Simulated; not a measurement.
```yaml
atoms:
  - { symbol: C, position_ang: [-1.6493, -0.7289, -0.7674] }
  - { symbol: O, position_ang: [-1.1132, 0.1419, 0.2838] }
  - { symbol: C, position_ang: [0.2694, 0.4840, 0.1627] }
  - { symbol: C, position_ang: [1.2440, -0.6803, 0.2666] }
  - { symbol: N, position_ang: [0.4955, 1.5000, 1.0890] }
  - { symbol: F, position_ang: [0.4524, 0.9785, -1.2666] }
  - { symbol: H, position_ang: [-1.4172, -0.3191, -1.7619] }
  - { symbol: H, position_ang: [-1.2524, -1.7571, -0.6824] }
  - { symbol: H, position_ang: [-2.7342, -0.7426, -0.5982] }
  - { symbol: H, position_ang: [1.0638, -1.4045, -0.5410] }
  - { symbol: H, position_ang: [1.1275, -1.1775, 1.2415] }
  - { symbol: H, position_ang: [2.2798, -0.3191, 0.1643] }
  - { symbol: H, position_ang: [-0.2297, 2.2061, 1.1734] }
  - { symbol: H, position_ang: [1.4507, 1.7895, 1.2652] }
```

Level of theory: RKS PBE-D4/6-31G.

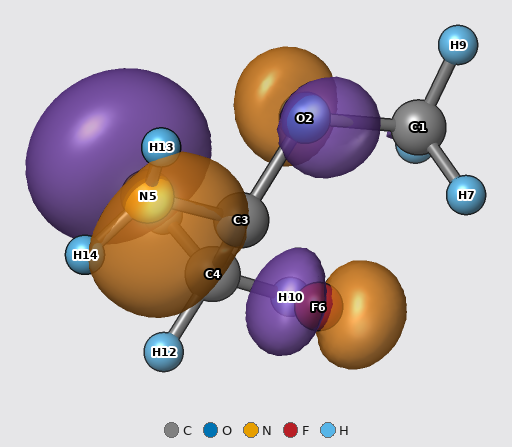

C3H8FNO. The HOMO at ±0.1 Å⁻³ᐟ² (orange and purple are the two phases), seen at an oblique angle.

What is the character of this orbital?

By Hirshfeld shares it lies mainly on N5 (about 60 %), F6 (about 10 %) and O2 (about 10 %). Its energy is −5.58 eV.

Timing: the PBE-D4/6-31G relaxation behind this (14 atoms in its input) needed 97 s of wall time on one thread of AMD EPYC (Zen 3), with a peak memory of 0.17 GiB. The command was `dft run input.yaml --threads 1 --pin off --max-ram 2048MiB --backend cpu --events-out ev --progress --plain --runs-dir out`. The host was shared with other jobs. The program was a development build.
